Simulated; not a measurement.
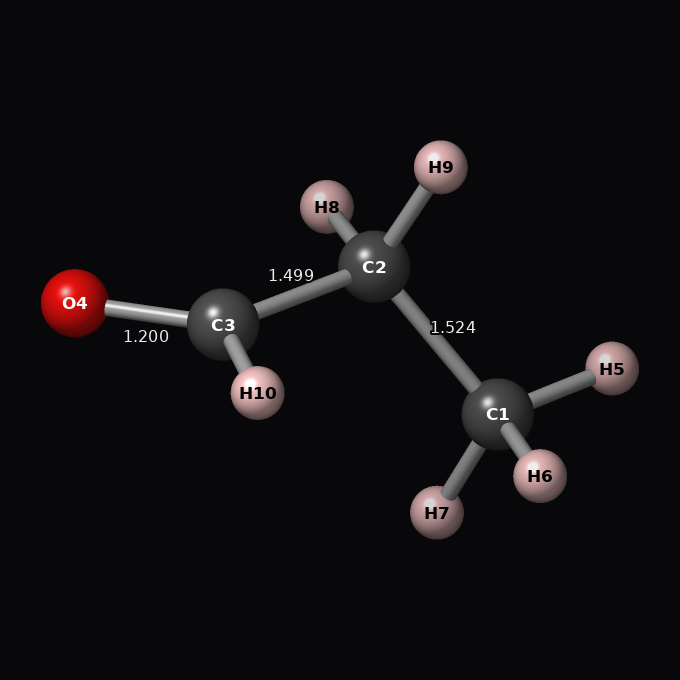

Bond lengths are marked in Å; every bond is drawn as one stick. The geometry was computed by an optimisation with PBE0-D4/def2-TZVP.

Assign a bond order to each marked bond.

Answer. C1–C2 single; C2–C3 single; C3–O4 double.

Write the SMILES.

Answer. CCC=O

Cost: the PBE0-D4/def2-TZVP relaxation behind this (10 atoms in its input) took 11 s of wall time on 4 threads of Arm Neoverse V2. The host was shared, and the program was a development build.
